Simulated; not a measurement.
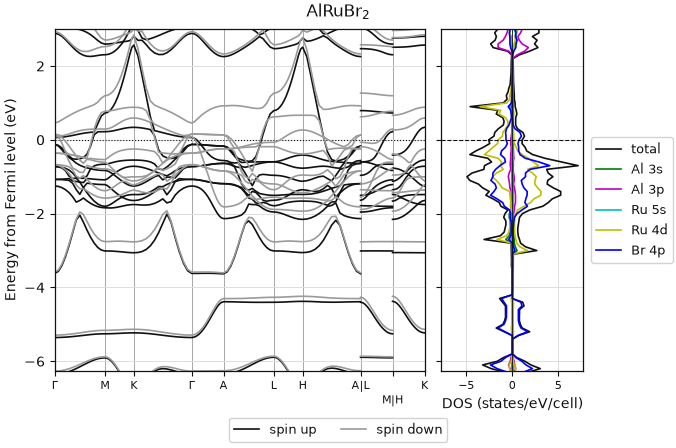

Describe the figure.

Band structure and density of states of AlRuBr2, space group P-6m2 (No. 187), 4 atoms in the cell. Level of theory: DFT PBE, scalar-relativistic, plane waves, PAW, spin-polarised, 12×12×8 k mesh, Gaussian smearing of 0.1 eV. Energies are counted from the Fermi level. The partial curves are projected on Löwdin-orthogonalised atomic shells. Spin-down states are drawn negative.

A metal: bands cross the Fermi level along this path. Bands cross the Fermi level on Γ–M, K–Γ, Γ–A, A–L, L–H, H–A, L–M and H–K, and not on M–K. At K the nearest levels lie 0.25 eV below and 0.34 eV above the Fermi level. The density of states at the Fermi level isn't well fixed here: it changes fast, and within 0.3 eV it runs from 2.1 to 5.5 per eV and cell.

The structure is an invented one, so it need not be a known or stable phase.

Time and hardware: the run behind this (4 atoms in its input, 3 SCF iterations) took 3.8 min of wall time on one thread of Arm Neoverse V1, with a peak memory of 0.68 GiB. The host was shared with other jobs. The program was a development build.
